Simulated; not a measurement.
## Molecular dynamics of Ge2H6F2 (part 1 of 4)

System: Ge2H6F2.
Method: RKS BHLYP/def2-SVP.

It belongs to a series of runs on one base structure; here: dynamics from the highest image of the converged band.

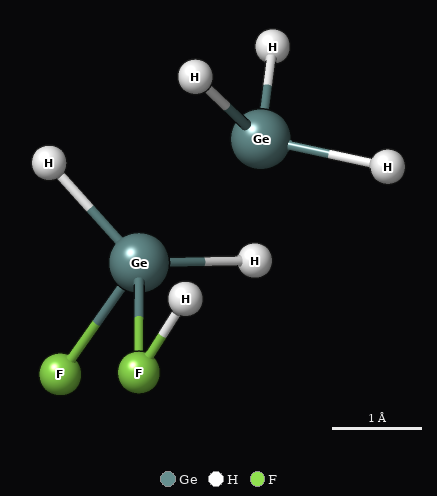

**Figure 1.** The input geometry (ball-and-stick view, seen at a tilt). Sticks mark near contacts. Bond lengths as drawn: F–Ge 1.73 to 2.00 Å, F–H 1.06 Å and Ge–H 1.52 to 1.54 Å.

**Input**
```yaml
crystal:
  periodic: [false, false, false]
  atoms:
    - { symbol: Ge, position_ang: [-0.297473, 0.01671, -0.01897] }
    - { symbol: Ge, position_ang: [-0.076876, -0.162821, 2.81523] }
    - { symbol: H, position_ang: [-0.879915, -1.131334, 3.698767] }
    - { symbol: H, position_ang: [1.215487, -0.909524, 2.421903] }
    - { symbol: H, position_ang: [0.362961, 1.025561, 3.685634] }
    - { symbol: H, position_ang: [0.964818, 0.856544, 0.04126] }
    - { symbol: F, position_ang: [-0.942758, 0.42759, -1.574552] }
    - { symbol: H, position_ang: [-0.347032, -1.49917, -0.029554] }
    - { symbol: F, position_ang: [-1.94424, 0.888471, 0.702675] }
    - { symbol: H, position_ang: [-1.460673, 0.604773, 1.604203] }
basis:
  gaussian: { orbitals: def2-SVP }
hamiltonian:
  xc: { name: BHLYP }
md:
  timestep: 0.5
  n_steps: 200
  ensemble: nve
  temperature: 300.0
  initial_velocities: maxwell_boltzmann
  seed: 5676
```

Machine: 4 threads of Intel Xeon (Granite Rapids), 32 GiB of memory available, shared host.

Launched with:
```bash
dft run input.yaml --threads 4 --pin off --max-ram 5120MiB --backend cpu --events-out ev --progress --plain --runs-dir out
```

**The program's output**
```
Engine: dft, x86_64-unknown-linux-gnu
Functional definition: BHLYP
  parameter a = 0.5
  exchange = (1 - a)*b88_x + a*exact_x
  correlation = lyp_c
1291 factors; integrals over basis functions are off by at most 3.3e-4 eV
mean field evaluation 1: about -118542.3994 eV, gradient 4.0e1 eV
mean field evaluation 2: about -118541.3745 eV, gradient 4.9e1 eV
mean field evaluation 4: about -118544.9198 eV, gradient 8.2e-1 eV
mean field evaluation 8: about -118544.9473 eV, gradient 3.7e-2 eV
mean field evaluation 16: about -118544.9473 eV, gradient 3.3e-5 eV
mean field -118544.94731974 eV, -4356.4464613492 hartree, gradient 3.3e-5 eV, S^2 0.000000; 0 other end points of the search recorded, 0 dependent functions left out
the calculation of the forces begins
reference -118544.94750184 eV, -4356.4464680410 hartree; 44, 44 occupied and 78, 78 virtual orbitals, 1291 factors
md step     0: t =     0.00 fs  T =   300.0 K  F+E_penalty+E_count = -118544.94731974 eV  E_kin = 0.310224 eV  conserved = -118544.63709574 eV  (26 SCF iters)
these checks for a lower state are left out or cut short: starts, cluster_reference, orbital_swaps, neighbouring_geometries, increment
1291 factors; integrals over basis functions are off by at most 3.3e-4 eV
mean field -118544.94455446 eV, -4356.4463597269 hartree, gradient 1.5e-5 eV, S^2 0.000000; 0 other end points of the search recorded, 0 dependent functions left out
the calculation of the forces begins
reference -118544.94473676 eV, -4356.4463664264 hartree; 44, 44 occupied and 78, 78 virtual orbitals, 1291 factors
md step     1: t =     0.50 fs  T =   297.4 K  F+E_penalty+E_count = -118544.94455446 eV  E_kin = 0.307486 eV  conserved = -118544.63706851 eV  (32 SCF iters)
[... from here on the SCF iterations and repeated set-up lines of each step are left out, up to the last step ...]
md step     2: t =     1.00 fs  T =   289.7 K  F+E_penalty+E_count = -118544.93663578 eV  E_kin = 0.299624 eV  conserved = -118544.63701221 eV  (32 SCF iters)
md step     3: t =     1.50 fs  T =   278.0 K  F+E_penalty+E_count = -118544.92442938 eV  E_kin = 0.287493 eV  conserved = -118544.63693653 eV  (32 SCF iters)
md step     4: t =     2.00 fs  T =   263.3 K  F+E_penalty+E_count = -118544.90911764 eV  E_kin = 0.272265 eV  conserved = -118544.63685235 eV  (32 SCF iters)
md step     5: t =     2.50 fs  T =   246.8 K  F+E_penalty+E_count = -118544.89202905 eV  E_kin = 0.255260 eV  conserved = -118544.63676950 eV  (32 SCF iters)
md step     6: t =     3.00 fs  T =   229.9 K  F+E_penalty+E_count = -118544.87448077 eV  E_kin = 0.237785 eV  conserved = -118544.63669605 eV  (32 SCF iters)
md step     7: t =     3.50 fs  T =   213.7 K  F+E_penalty+E_count = -118544.85764710 eV  E_kin = 0.221008 eV  conserved = -118544.63663906 eV  (32 SCF iters)
md step     8: t =     4.00 fs  T =   199.1 K  F+E_penalty+E_count = -118544.84245436 eV  E_kin = 0.205854 eV  conserved = -118544.63660069 eV  (25 SCF iters)
md step     9: t =     4.50 fs  T =   186.6 K  F+E_penalty+E_count = -118544.82951785 eV  E_kin = 0.192934 eV  conserved = -118544.63658426 eV  (25 SCF iters)
md step    10: t =     5.00 fs  T =   176.5 K  F+E_penalty+E_count = -118544.81910049 eV  E_kin = 0.182511 eV  conserved = -118544.63658915 eV  (25 SCF iters)
md step    11: t =     5.50 fs  T =   168.7 K  F+E_penalty+E_count = -118544.81111393 eV  E_kin = 0.174499 eV  conserved = -118544.63661539 eV  (25 SCF iters)
md step    12: t =     6.00 fs  T =   162.9 K  F+E_penalty+E_count = -118544.80514299 eV  E_kin = 0.168485 eV  conserved = -118544.63665819 eV  (26 SCF iters)
md step    13: t =     6.50 fs  T =   158.4 K  F+E_penalty+E_count = -118544.80051330 eV  E_kin = 0.163802 eV  conserved = -118544.63671165 eV  (26 SCF iters)
md step    14: t =     7.00 fs  T =   154.4 K  F+E_penalty+E_count = -118544.79638922 eV  E_kin = 0.159622 eV  conserved = -118544.63676763 eV  (26 SCF iters)
md step    15: t =     7.50 fs  T =   150.0 K  F+E_penalty+E_count = -118544.79190617 eV  E_kin = 0.155090 eV  conserved = -118544.63681630 eV  (32 SCF iters)
md step    16: t =     8.00 fs  T =   144.6 K  F+E_penalty+E_count = -118544.78632826 eV  E_kin = 0.149481 eV  conserved = -118544.63684732 eV  (32 SCF iters)
md step    17: t =     8.50 fs  T =   137.7 K  F+E_penalty+E_count = -118544.77921333 eV  E_kin = 0.142363 eV  conserved = -118544.63685029 eV  (27 SCF iters)
md step    18: t =     9.00 fs  T =   129.3 K  F+E_penalty+E_count = -118544.77056249 eV  E_kin = 0.133742 eV  conserved = -118544.63682013 eV  (32 SCF iters)
md step    19: t =     9.50 fs  T =   120.1 K  F+E_penalty+E_count = -118544.76090575 eV  E_kin = 0.124149 eV  conserved = -118544.63675626 eV  (26 SCF iters)
md step    20: t =    10.00 fs  T =   110.8 K  F+E_penalty+E_count = -118544.75129449 eV  E_kin = 0.114628 eV  conserved = -118544.63666692 eV  (26 SCF iters)
md step    21: t =    10.50 fs  T =   103.1 K  F+E_penalty+E_count = -118544.74316316 eV  E_kin = 0.106594 eV  conserved = -118544.63656889 eV  (25 SCF iters)
md step    22: t =    11.00 fs  T =    98.2 K  F+E_penalty+E_count = -118544.73806464 eV  E_kin = 0.101580 eV  conserved = -118544.63648436 eV  (26 SCF iters)
md step    23: t =    11.50 fs  T =    97.6 K  F+E_penalty+E_count = -118544.73732560 eV  E_kin = 0.100890 eV  conserved = -118544.63643521 eV  (26 SCF iters)
md step    24: t =    12.00 fs  T =   101.8 K  F+E_penalty+E_count = -118544.74171031 eV  E_kin = 0.105274 eV  conserved = -118544.63643612 eV  (26 SCF iters)
md step    25: t =    12.50 fs  T =   110.9 K  F+E_penalty+E_count = -118544.75119705 eV  E_kin = 0.114708 eV  conserved = -118544.63648939 eV  (26 SCF iters)
md step    26: t =    13.00 fs  T =   124.1 K  F+E_penalty+E_count = -118544.76494507 eV  E_kin = 0.128361 eV  conserved = -118544.63658368 eV  (26 SCF iters)
md step    27: t =    13.50 fs  T =   140.0 K  F+E_penalty+E_count = -118544.78146917 eV  E_kin = 0.144771 eV  conserved = -118544.63669772 eV  (34 SCF iters)
md step    28: t =    14.00 fs  T =   156.8 K  F+E_penalty+E_count = -118544.79896716 eV  E_kin = 0.162160 eV  conserved = -118544.63680666 eV  (34 SCF iters)
md step    29: t =    14.50 fs  T =   172.9 K  F+E_penalty+E_count = -118544.81570304 eV  E_kin = 0.178813 eV  conserved = -118544.63689026 eV  (34 SCF iters)
md step    30: t =    15.00 fs  T =   187.0 K  F+E_penalty+E_count = -118544.83033650 eV  E_kin = 0.193403 eV  conserved = -118544.63693335 eV  (35 SCF iters)
md step    31: t =    15.50 fs  T =   198.4 K  F+E_penalty+E_count = -118544.84214439 eV  E_kin = 0.205212 eV  conserved = -118544.63693237 eV  (34 SCF iters)
md step    32: t =    16.00 fs  T =   207.1 K  F+E_penalty+E_count = -118544.85109509 eV  E_kin = 0.214205 eV  conserved = -118544.63689045 eV  (34 SCF iters)
md step    33: t =    16.50 fs  T =   213.7 K  F+E_penalty+E_count = -118544.85780977 eV  E_kin = 0.220994 eV  conserved = -118544.63681619 eV  (35 SCF iters)
md step    34: t =    17.00 fs  T =   219.3 K  F+E_penalty+E_count = -118544.86344193 eV  E_kin = 0.226724 eV  conserved = -118544.63671793 eV  (34 SCF iters)
md step    35: t =    17.50 fs  T =   225.2 K  F+E_penalty+E_count = -118544.86953138 eV  E_kin = 0.232926 eV  conserved = -118544.63660574 eV  (28 SCF iters)
md step    36: t =    18.00 fs  T =   233.4 K  F+E_penalty+E_count = -118544.87785394 eV  E_kin = 0.241367 eV  conserved = -118544.63648734 eV  (34 SCF iters)
md step    37: t =    18.50 fs  T =   245.6 K  F+E_penalty+E_count = -118544.89029885 eV  E_kin = 0.253930 eV  conserved = -118544.63636841 eV  (34 SCF iters)
md step    38: t =    19.00 fs  T =   263.5 K  F+E_penalty+E_count = -118544.90877772 eV  E_kin = 0.272524 eV  conserved = -118544.63625361 eV  (34 SCF iters)
md step    39: t =    19.50 fs  T =   289.2 K  F+E_penalty+E_count = -118544.93515743 eV  E_kin = 0.299010 eV  conserved = -118544.63614743 eV  (34 SCF iters)
md step    40: t =    20.00 fs  T =   324.1 K  F+E_penalty+E_count = -118544.97119732 eV  E_kin = 0.335141 eV  conserved = -118544.63605620 eV  (34 SCF iters)
md step    41: t =    20.50 fs  T =   369.9 K  F+E_penalty+E_count = -118545.01845612 eV  E_kin = 0.382462 eV  conserved = -118544.63599415 eV  (34 SCF iters)
md step    42: t =    21.00 fs  T =   427.5 K  F+E_penalty+E_count = -118545.07810736 eV  E_kin = 0.442121 eV  conserved = -118544.63598648 eV  (33 SCF iters)
md step    43: t =    21.50 fs  T =   497.6 K  F+E_penalty+E_count = -118545.15059773 eV  E_kin = 0.514524 eV  conserved = -118544.63607346 eV  (33 SCF iters)
md step    44: t =    22.00 fs  T =   579.0 K  F+E_penalty+E_count = -118545.23508452 eV  E_kin = 0.598771 eV  conserved = -118544.63631379 eV  (33 SCF iters)
md step    45: t =    22.50 fs  T =   669.1 K  F+E_penalty+E_count = -118545.32863056 eV  E_kin = 0.691855 eV  conserved = -118544.63677591 eV  (32 SCF iters)
md step    46: t =    23.00 fs  T =   761.8 K  F+E_penalty+E_count = -118545.42527616 eV  E_kin = 0.787761 eV  conserved = -118544.63751473 eV  (32 SCF iters)
md step    47: t =    23.50 fs  T =   847.9 K  F+E_penalty+E_count = -118545.51533811 eV  E_kin = 0.876810 eV  conserved = -118544.63852788 eV  (32 SCF iters)
md step    48: t =    24.00 fs  T =   914.7 K  F+E_penalty+E_count = -118545.58561433 eV  E_kin = 0.945921 eV  conserved = -118544.63969285 eV  (31 SCF iters)
md step    49: t =    24.50 fs  T =   948.4 K  F+E_penalty+E_count = -118545.62143883 eV  E_kin = 0.980741 eV  conserved = -118544.64069784 eV  (31 SCF iters)
md step    50: t =    25.00 fs  T =   938.5 K  F+E_penalty+E_count = -118545.61148365 eV  E_kin = 0.970447 eV  conserved = -118544.64103646 eV  (31 SCF iters)
md step    51: t =    25.50 fs  T =   884.9 K  F+E_penalty+E_count = -118545.55518201 eV  E_kin = 0.915008 eV  conserved = -118544.64017445 eV  (31 SCF iters)
md step    52: t =    26.00 fs  T =   804.6 K  F+E_penalty+E_count = -118545.47001679 eV  E_kin = 0.832041 eV  conserved = -118544.63797598 eV  (31 SCF iters)
md step    53: t =    26.50 fs  T =   732.3 K  F+E_penalty+E_count = -118545.39241443 eV  E_kin = 0.757232 eV  conserved = -118544.63518197 eV  (28 SCF iters)
md step    54: t =    27.00 fs  T =   708.4 K  F+E_penalty+E_count = -118545.36584708 eV  E_kin = 0.732512 eV  conserved = -118544.63333534 eV  (32 SCF iters)
md step    55: t =    27.50 fs  T =   758.6 K  F+E_penalty+E_count = -118545.41819458 eV  E_kin = 0.784476 eV  conserved = -118544.63371858 eV  (32 SCF iters)
md step    56: t =    28.00 fs  T =   877.5 K  F+E_penalty+E_count = -118545.54357412 eV  E_kin = 0.907393 eV  conserved = -118544.63618111 eV  (32 SCF iters)
md step    57: t =    28.50 fs  T =  1030.2 K  F+E_penalty+E_count = -118545.70460853 eV  E_kin = 1.065341 eV  conserved = -118544.63926737 eV  (32 SCF iters)
md step    58: t =    29.00 fs  T =  1171.9 K  F+E_penalty+E_count = -118545.85333914 eV  E_kin = 1.211849 eV  conserved = -118544.64148997 eV  (32 SCF iters)
md step    59: t =    29.50 fs  T =  1267.9 K  F+E_penalty+E_count = -118545.95337497 eV  E_kin = 1.311126 eV  conserved = -118544.64224898 eV  (31 SCF iters)
md step    60: t =    30.00 fs  T =  1303.7 K  F+E_penalty+E_count = -118545.98987479 eV  E_kin = 1.348111 eV  conserved = -118544.64176347 eV  (31 SCF iters)
md step    61: t =    30.50 fs  T =  1283.1 K  F+E_penalty+E_count = -118545.96735354 eV  E_kin = 1.326786 eV  conserved = -118544.64056721 eV  (31 SCF iters)
md step    62: t =    31.00 fs  T =  1221.4 K  F+E_penalty+E_count = -118545.90215906 eV  E_kin = 1.263018 eV  conserved = -118544.63914097 eV  (31 SCF iters)
md step    63: t =    31.50 fs  T =  1138.6 K  F+E_penalty+E_count = -118545.81517819 eV  E_kin = 1.177384 eV  conserved = -118544.63779395 eV  (31 SCF iters)
md step    64: t =    32.00 fs  T =  1054.2 K  F+E_penalty+E_count = -118545.72684150 eV  E_kin = 1.090155 eV  conserved = -118544.63668618 eV  (32 SCF iters)
md step    65: t =    32.50 fs  T =   984.9 K  F+E_penalty+E_count = -118545.65431347 eV  E_kin = 1.018422 eV  conserved = -118544.63589190 eV  (32 SCF iters)
md step    66: t =    33.00 fs  T =   942.6 K  F+E_penalty+E_count = -118545.61011011 eV  E_kin = 0.974676 eV  conserved = -118544.63543389 eV  (32 SCF iters)
md step    67: t =    33.50 fs  T =   934.4 K  F+E_penalty+E_count = -118545.60157356 eV  E_kin = 0.966265 eV  conserved = -118544.63530903 eV  (32 SCF iters)
md step    68: t =    34.00 fs  T =   962.5 K  F+E_penalty+E_count = -118545.63083595 eV  E_kin = 0.995344 eV  conserved = -118544.63549182 eV  (32 SCF iters)
md step    69: t =    34.50 fs  T =  1024.3 K  F+E_penalty+E_count = -118545.69511977 eV  E_kin = 1.059170 eV  conserved = -118544.63595005 eV  (32 SCF iters)
md step    70: t =    35.00 fs  T =  1112.7 K  F+E_penalty+E_count = -118545.78724193 eV  E_kin = 1.150600 eV  conserved = -118544.63664163 eV  (32 SCF iters)
md step    71: t =    35.50 fs  T =  1217.3 K  F+E_penalty+E_count = -118545.89629878 eV  E_kin = 1.258784 eV  conserved = -118544.63751469 eV  (27 SCF iters)
md step    72: t =    36.00 fs  T =  1324.9 K  F+E_penalty+E_count = -118546.00854965 eV  E_kin = 1.370052 eV  conserved = -118544.63849769 eV  (31 SCF iters)
md step    73: t =    36.50 fs  T =  1420.7 K  F+E_penalty+E_count = -118546.10864041 eV  E_kin = 1.469155 eV  conserved = -118544.63948529 eV  (31 SCF iters)
md step    74: t =    37.00 fs  T =  1490.3 K  F+E_penalty+E_count = -118546.18140595 eV  E_kin = 1.541097 eV  conserved = -118544.64030936 eV  (31 SCF iters)
md step    75: t =    37.50 fs  T =  1522.0 K  F+E_penalty+E_count = -118546.21456561 eV  E_kin = 1.573829 eV  conserved = -118544.64073694 eV  (31 SCF iters)
md step    76: t =    38.00 fs  T =  1510.3 K  F+E_penalty+E_count = -118546.20231671 eV  E_kin = 1.561805 eV  conserved = -118544.64051128 eV  (31 SCF iters)
md step    77: t =    38.50 fs  T =  1459.8 K  F+E_penalty+E_count = -118546.14905439 eV  E_kin = 1.509564 eV  conserved = -118544.63949008 eV  (31 SCF iters)
md step    78: t =    39.00 fs  T =  1386.1 K  F+E_penalty+E_count = -118546.07117416 eV  E_kin = 1.433342 eV  conserved = -118544.63783245 eV  (31 SCF iters)
md step    79: t =    39.50 fs  T =  1313.4 K  F+E_penalty+E_count = -118545.99429061 eV  E_kin = 1.358192 eV  conserved = -118544.63609816 eV  (31 SCF iters)
md step    80: t =    40.00 fs  T =  1266.6 K  F+E_penalty+E_count = -118545.94477554 eV  E_kin = 1.309743 eV  conserved = -118544.63503225 eV  (32 SCF iters)
md step    81: t =    40.50 fs  T =  1260.8 K  F+E_penalty+E_count = -118545.93885399 eV  E_kin = 1.303764 eV  conserved = -118544.63508998 eV  (32 SCF iters)
md step    82: t =    41.00 fs  T =  1295.7 K  F+E_penalty+E_count = -118545.97596137 eV  E_kin = 1.339854 eV  conserved = -118544.63610762 eV  (32 SCF iters)
md step    83: t =    41.50 fs  T =  1357.2 K  F+E_penalty+E_count = -118546.04094616 eV  E_kin = 1.403487 eV  conserved = -118544.63745924 eV  (31 SCF iters)
md step    84: t =    42.00 fs  T =  1425.9 K  F+E_penalty+E_count = -118546.11300589 eV  E_kin = 1.474478 eV  conserved = -118544.63852744 eV  (31 SCF iters)
md step    85: t =    42.50 fs  T =  1485.2 K  F+E_penalty+E_count = -118546.17483384 eV  E_kin = 1.535807 eV  conserved = -118544.63902725 eV  (31 SCF iters)
md step    86: t =    43.00 fs  T =  1526.2 K  F+E_penalty+E_count = -118546.21719700 eV  E_kin = 1.578185 eV  conserved = -118544.63901202 eV  (31 SCF iters)
md step    87: t =    43.50 fs  T =  1547.2 K  F+E_penalty+E_count = -118546.23863212 eV  E_kin = 1.599946 eV  conserved = -118544.63868594 eV  (31 SCF iters)
md step    88: t =    44.00 fs  T =  1551.6 K  F+E_penalty+E_count = -118546.24268543 eV  E_kin = 1.604437 eV  conserved = -118544.63824798 eV  (31 SCF iters)
md step    89: t =    44.50 fs  T =  1544.6 K  F+E_penalty+E_count = -118546.23502814 eV  E_kin = 1.597207 eV  conserved = -118544.63782080 eV  (26 SCF iters)
md step    90: t =    45.00 fs  T =  1531.9 K  F+E_penalty+E_count = -118546.22156144 eV  E_kin = 1.584108 eV  conserved = -118544.63745387 eV  (31 SCF iters)
md step    91: t =    45.50 fs  T =  1518.6 K  F+E_penalty+E_count = -118546.20755834 eV  E_kin = 1.570405 eV  conserved = -118544.63715314 eV  (31 SCF iters)
md step    92: t =    46.00 fs  T =  1509.1 K  F+E_penalty+E_count = -118546.19746886 eV  E_kin = 1.560560 eV  conserved = -118544.63690908 eV  (31 SCF iters)
md step    93: t =    46.50 fs  T =  1506.9 K  F+E_penalty+E_count = -118546.19499291 eV  E_kin = 1.558280 eV  conserved = -118544.63671245 eV  (31 SCF iters)
md step    94: t =    47.00 fs  T =  1515.0 K  F+E_penalty+E_count = -118546.20317318 eV  E_kin = 1.566614 eV  conserved = -118544.63655890 eV  (31 SCF iters)
md step    95: t =    47.50 fs  T =  1535.6 K  F+E_penalty+E_count = -118546.22441574 eV  E_kin = 1.587964 eV  conserved = -118544.63645131 eV  (32 SCF iters)
md step    96: t =    48.00 fs  T =  1570.5 K  F+E_penalty+E_count = -118546.26041978 eV  E_kin = 1.624022 eV  conserved = -118544.63639746 eV  (32 SCF iters)
md step    97: t =    48.50 fs  T =  1620.4 K  F+E_penalty+E_count = -118546.31203860 eV  E_kin = 1.675630 eV  conserved = -118544.63640887 eV  (32 SCF iters)
md step    98: t =    49.00 fs  T =  1685.2 K  F+E_penalty+E_count = -118546.37909077 eV  E_kin = 1.742591 eV  conserved = -118544.63649991 eV  (32 SCF iters)
md step    99: t =    49.50 fs  T =  1763.4 K  F+E_penalty+E_count = -118546.46013579 eV  E_kin = 1.823448 eV  conserved = -118544.63668797 eV  (32 SCF iters)
md step   100: t =    50.00 fs  T =  1852.1 K  F+E_penalty+E_count = -118546.55222459 eV  E_kin = 1.915232 eV  conserved = -118544.63699270 eV  (32 SCF iters)
md step   101: t =    50.50 fs  T =  1946.9 K  F+E_penalty+E_count = -118546.65064507 eV  E_kin = 2.013216 eV  conserved = -118544.63742890 eV  (32 SCF iters)
md step   102: t =    51.00 fs  T =  2041.2 K  F+E_penalty+E_count = -118546.74873339 eV  E_kin = 2.110729 eV  conserved = -118544.63800437 eV  (31 SCF iters)
md step   103: t =    51.50 fs  T =  2126.7 K  F+E_penalty+E_count = -118546.83785431 eV  E_kin = 2.199153 eV  conserved = -118544.63870170 eV  (31 SCF iters)
md step   104: t =    52.00 fs  T =  2193.6 K  F+E_penalty+E_count = -118546.90779184 eV  E_kin = 2.268334 eV  conserved = -118544.63945788 eV  (31 SCF iters)
md step   105: t =    52.50 fs  T =  2231.7 K  F+E_penalty+E_count = -118546.94788145 eV  E_kin = 2.307746 eV  conserved = -118544.64013548 eV  (31 SCF iters)
md step   106: t =    53.00 fs  T =  2232.6 K  F+E_penalty+E_count = -118546.94924648 eV  E_kin = 2.308738 eV  conserved = -118544.64050870 eV  (27 SCF iters)
```
